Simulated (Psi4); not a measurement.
**B3LYP/6-31G(d) (Cartesian functions) run of SiHF (SMILES F[SiH])**

Aim: the vertical ionisation energy of SiHF at B3LYP/6-31G* (Cartesian functions), from 2 runs. 

The calculation is run with Psi4 1.11.

### Step 1. Starting point

SiHF: 3 atoms, total charge 0, spin state singlet. As SMILES, `F[SiH]`. Geometry: relaxed at PBE0-D4/def2-TZVP.

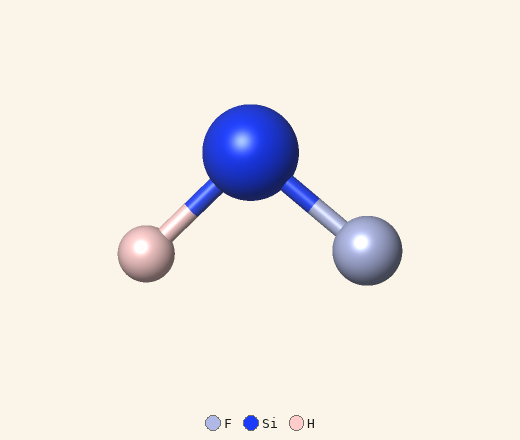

Viewed from a chosen angle; fluorine light blue, silicon blue, hydrogen pink.

### Step 2. Energy and gradient at B3LYP/6-31G(d) (Cartesian functions)

job.in reads:

```
memory 1600 MB

molecule molecule1 {
  0 1
  F
  Si 1 1.612168
  H 2 1.540551 1 96.30929
  units angstrom
  symmetry c1
}

set globals {
  basis                6-31G*
  puream               false
  e_convergence        1e-09
  d_convergence        1e-08
  scf_type             pk
  dft_radial_points    99
  dft_spherical_points 590
}

result, w = gradient('b3lyp', return_wfn=True)
oeprop(w, 'DIPOLE', 'QUADRUPOLE', 'WIBERG_LOWDIN_INDICES')
```

Launch:

```console
$ psi4 -i job.in -o job.out -n 1
```

job.out:

```text
Psi4 1.11 release

gradient() will perform analytic gradient computation.

   => Loading Basis Set <=

    Name: 6-31G*
    Role: ORBITAL
    Keyword: BASIS

         ---------------------------------------------------------
                                   SCF
                              RKS Reference
                        1 Threads,   1525 MiB Core
         ---------------------------------------------------------

  ==> Geometry <==

    Molecular point group: c1
    Full point group: Cs

    Geometry (in Angstrom), charge = 0, multiplicity = 1:

       Center              X                  Y                   Z               Mass
    ------------   -----------------  -----------------  -----------------  -----------------
         F           -0.032161327637     0.977403707231     0.000000000000    18.998403162730
         SI          -0.032161327637    -0.634764292769     0.000000000000    27.976926534650
         H            1.499058785960    -0.804063871374     0.000000000000     1.007825032230

  Running in c1 symmetry.

  Rotational constants: A =      7.46574  B =      0.55951  C =      0.52050 [cm^-1]
  Rotational constants: A = 223817.28975  B =  16773.80066  C =  15604.34593 [MHz]
  Nuclear repulsion =   48.194571950340311

  Charge       = 0
  Multiplicity = 1
  Electrons    = 24
  Nalpha       = 12
  Nbeta        = 12

  ==> Algorithm <==

  SCF Algorithm Type is PK.
  DIIS enabled.
  MOM disabled.
  Fractional occupation disabled.
  Guess Type is SAD.
  Energy threshold   = 1.00e-09
  Density threshold  = 1.00e-08
  Integral threshold = 1.00e-12

  ==> Primary Basis <==

  Basis Set: 6-31G*
    Blend: 6-31G*
    Number of shells: 16
    Number of basis functions: 36
    Number of Cartesian functions: 36
    Spherical Harmonics?: false
    Max angular momentum: 2

  ==> DFT Potential <==

   => LibXC <=

    Version 7.1.2

   => Composite Functional: B3LYP <=

    B3LYP Hyb-GGA Exchange-Correlation Functional

    Deriv               =              1
    GGA                 =           TRUE
    Meta                =          FALSE

    Exchange Hybrid     =           TRUE
    MP2 Hybrid          =          FALSE

   => Exchange Functionals <=

    0.0800   Slater exchange
    0.7200         Becke 88

   => Exact (HF) Exchange <=

    0.2000               HF

   => Correlation Functionals <=

    0.1900   Vosko, Wilk & Nusair (VWN5_RPA)
    0.8100   Lee, Yang & Parr

   => LibXC Density Thresholds  <==

    XC_HYB_GGA_XC_B3LYP:  1.00E-15

   => Molecular Quadrature <=

    Radial Scheme          =       TREUTLER
    Pruning Scheme         =           NONE
    Nuclear Scheme         =       TREUTLER

    Blocking Scheme        =         OCTREE
    BS radius alpha        =              1
    Pruning alpha          =              1
    Radial Points          =             99
    Spherical Points       =            590
    Total Points           =         168321
    Total Blocks           =           1282
    Max Points             =            256
    Max Functions          =             36
    Weights Tolerance      =       1.00E-15

  ==> Integral Setup <==

  Using in-core PK algorithm.
   Calculation information:
      Number of atoms:                   3
      Number of AO shells:              16
      Number of primitives:             46
      Number of atomic orbitals:        36
      Number of basis functions:        36

      Integral cutoff                 1.00e-12
      Number of threads:                 1

  Performing in-core PK
  Using 444222 doubles for integral storage.
  We computed 9180 shell quartets total.
  Whereas there are 9316 unique shell quartets.

  ==> DiskJK: Disk-Based J/K Matrices <==

    J tasked:                  Yes
    K tasked:                  Yes
    wK tasked:                  No
    Memory [MiB]:              981
    Schwarz Cutoff:          1E-12

  Cached 100.0% of DFT collocation blocks in 0.159 [GiB].

  Minimum eigenvalue in the overlap matrix is 7.8855862144E-03.
  Reciprocal condition number of the overlap matrix is 1.6552620254E-03.
    Using symmetric orthogonalization.

  ==> Pre-Iterations <==

  SCF Guess: Superposition of Atomic Densities via on-the-fly atomic UHF (no occupation information).

   -------------------------
    Irrep   Nso     Nmo
   -------------------------
     A         36      36
   -------------------------
    Total      36      36
   -------------------------

  ==> Iterations <==

                        Total Energy        Delta E     RMS |[F,P]|

   @RKS iter SAD:  -389.46324004258446   -3.89463e+02   0.00000e+00
   @RKS iter   1:  -389.87641807156598   -4.13178e-01   1.03685e-02 DIIS/ADIIS
   @RKS iter   2:  -389.78176820323063    9.46499e-02   1.83900e-02 DIIS/ADIIS
   @RKS iter   3:  -389.92428192098356   -1.42514e-01   9.76025e-04 DIIS/ADIIS
   @RKS iter   4:  -389.92508653739401   -8.04616e-04   1.82036e-04 DIIS/ADIIS
   @RKS iter   5:  -389.92510608371902   -1.95463e-05   2.47723e-05 DIIS
   @RKS iter   6:  -389.92510641496733   -3.31248e-07   2.09517e-06 DIIS
   @RKS iter   7:  -389.92510641994511   -4.97778e-09   7.01170e-07 DIIS
   @RKS iter   8:  -389.92510642049490   -5.49790e-10   1.39467e-07 DIIS
   @RKS iter   9:  -389.92510642050468   -9.77707e-12   1.98389e-08 DIIS
   @RKS iter  10:  -389.92510642050456    1.13687e-13   1.06235e-09 DIIS
  Energy and wave function converged.

  ==> Post-Iterations <==

   Electrons on quadrature grid:
      Ntotal   =   23.9999999743 ; deviation = -2.568e-08

    Orbital Energies [Eh]
    ---------------------

    Doubly Occupied:

       1A    -66.180534     2A    -24.693534     3A     -5.324872
       4A     -3.687293     5A     -3.682936     6A     -3.677621
       7A     -1.180696     8A     -0.536997     9A     -0.441282
      10A     -0.433598    11A     -0.398707    12A     -0.242924

    Virtual:

      13A     -0.097495    14A      0.005299    15A      0.096869
      16A      0.172465    17A      0.235188    18A      0.238708
      19A      0.326032    20A      0.567505    21A      0.594761
      22A      0.599014    23A      0.651230    24A      0.813047
      25A      1.024566    26A      1.237651    27A      1.258826
      28A      1.277895    29A      1.562144    30A      1.832134
      31A      1.838569    32A      1.988282    33A      2.004848
      34A      2.754813    35A      2.899249    36A      3.969440

    Final Occupation by Irrep:
              A
    DOCC [    12 ]
    NA   [    12 ]
    NB   [    12 ]

  @RKS Final Energy:  -389.92510642050456

   => Energetics <=

    Nuclear Repulsion Energy =             48.1945719503403112
    One-Electron Energy =                -636.9884654310690166
    Two-Electron Energy =                 224.4780754402328000
    DFT Exchange-Correlation Energy =     -25.6092883800086639
    Empirical Dispersion Energy =           0.0000000000000000
    VV10 Nonlocal Energy =                  0.0000000000000000
    Total Energy =                       -389.9251064205045054

Computation Completed

Properties will be evaluated at   0.000000,   0.000000,   0.000000 [a0]

Properties computed using the SCF density matrix

 Multipole Moments:

 ------------------------------------------------------------------------------------
     Multipole            Electronic (a.u.)      Nuclear  (a.u.)        Total (a.u.)
 ------------------------------------------------------------------------------------

 L = 1.  Multiply by 2.5417464519 to convert [e a0] to [Debye]
 Dipole X            :         -1.3517514            1.4349602            0.0832088
 Dipole Y            :          1.3684574           -1.6896620           -0.3212046
 Dipole Z            :          0.0000000            0.0000000            0.0000000
 Magnitude           :                                                    0.3318073

 ------------------------------------------------------------------------------------

	total time  =          2 seconds =       0.03 minutes

         ------------------------------------------------------------
                                   SCF GRAD
         ------------------------------------------------------------

  ==> Geometry <==

    Molecular point group: c1
    Full point group: Cs

    Geometry (in Angstrom), charge = 0, multiplicity = 1:

       Center              X                  Y                   Z               Mass
    ------------   -----------------  -----------------  -----------------  -----------------
         F           -0.032161327637     0.977403707231     0.000000000000    18.998403162730
         SI          -0.032161327637    -0.634764292769     0.000000000000    27.976926534650
         H            1.499058785960    -0.804063871374     0.000000000000     1.007825032230

  Nuclear repulsion =   48.194571950340311

  ==> Basis Set <==

  Basis Set: 6-31G*
    Blend: 6-31G*
    Number of shells: 16
    Number of basis functions: 36
    Number of Cartesian functions: 36
    Spherical Harmonics?: false
    Max angular momentum: 2

  ==> DirectJKGrad: Integral-Direct SCF Gradients <==

    Gradient:                    1
    J tasked:                  Yes
    K tasked:                  Yes
    wK tasked:                  No
    Integrals threads:           1
    Schwarz Cutoff:          1E-12

  ==> DFT Potential <==

   => LibXC <=

    Version 7.1.2

   => Composite Functional: B3LYP <=

    B3LYP Hyb-GGA Exchange-Correlation Functional

    Deriv               =              1
    GGA                 =           TRUE
    Meta                =          FALSE

    Exchange Hybrid     =           TRUE
    MP2 Hybrid          =          FALSE

   => Exchange Functionals <=

    0.0800   Slater exchange
    0.7200         Becke 88

   => Exact (HF) Exchange <=

    0.2000               HF

   => Correlation Functionals <=

    0.1900   Vosko, Wilk & Nusair (VWN5_RPA)
    0.8100   Lee, Yang & Parr

   => LibXC Density Thresholds  <==

    XC_HYB_GGA_XC_B3LYP:  1.00E-15

   => Molecular Quadrature <=

    Radial Scheme          =       TREUTLER
    Pruning Scheme         =           NONE
    Nuclear Scheme         =       TREUTLER

    Blocking Scheme        =         OCTREE
    BS radius alpha        =              1
    Pruning alpha          =              1
    Radial Points          =             99
    Spherical Points       =            590
    Total Points           =         168321
    Total Blocks           =           1282
    Max Points             =            256
    Max Functions          =             36
    Weights Tolerance      =       1.00E-15

  -Total Gradient:
     Atom            X                  Y                   Z
    ------   -----------------  -----------------  -----------------
       1        0.001786344781    -0.008403138955     0.000000000000
       2       -0.000142115392     0.006336318887    -0.000000000000
       3       -0.001644021879     0.002062814509     0.000000000000

	total time  =          0 seconds =       0.00 minutes

Properties will be evaluated at   0.000000,   0.000000,   0.000000 [a0]
OEProp: No title given, name of density matrix used for the following properties is 'SCF density'

 Multipole Moments:

 ------------------------------------------------------------------------------------
     Multipole            Electronic (a.u.)      Nuclear  (a.u.)        Total (a.u.)
 ------------------------------------------------------------------------------------

 L = 1.  Multiply by 2.5417464519 to convert [e a0] to [Debye]
 Dipole X            :         -1.3517514            1.4349602            0.0832088
 Dipole Y            :          1.3684574           -1.6896620           -0.3212046
 Dipole Z            :          0.0000000            0.0000000            0.0000000
 Magnitude           :                                                    0.3318073

 L = 2.  Multiply by 1.3450342976 to convert [e a0^2] to [Debye ang]
 Quadrupole XX       :        -23.3130648            8.1097715          -15.2032933
 Quadrupole XY       :          3.6724943           -4.2939996           -0.6215053
 Quadrupole XZ       :          0.0000000            0.0000000            0.0000000
 Quadrupole YY       :        -67.8539031           53.1565166          -14.6973865
 Quadrupole YZ       :         -0.0000000            0.0000000           -0.0000000
 Quadrupole ZZ       :        -11.6414862            0.0000000          -11.6414862
 Traceless XX        :         10.9564199          -12.3123245           -1.3559046
 Traceless YY        :        -33.5844184           32.7344205           -0.8499978
 Traceless ZZ        :         22.6279985          -20.4220960            2.2059024

 ------------------------------------------------------------------------------------

  Wiberg Bond Indices using Orthogonal Lowdin Orbitals:

  Irrep: 1 Size: 3 x 3

                 1                   2                   3

    1     0.00000000000000     1.19430009641499     0.03375777985002
    2     1.19430009641499     0.00000000000000     0.97458073618383
    3     0.03375777985002     0.97458073618383     0.00000000000000

  Atomic Valences:

 #  #
 Irrep: 1
      1:    1.228057876265017
      2:    2.168880832598820
      3:    1.008338516033851

    Psi4 run time: 0:00:02.27
```

Run time: 3.3 s. Hardware: 1 thread of Intel Xeon 6975P-C (Granite Rapids), shared host; peak memory 0.38 GiB.

[end of part 1 of 2]
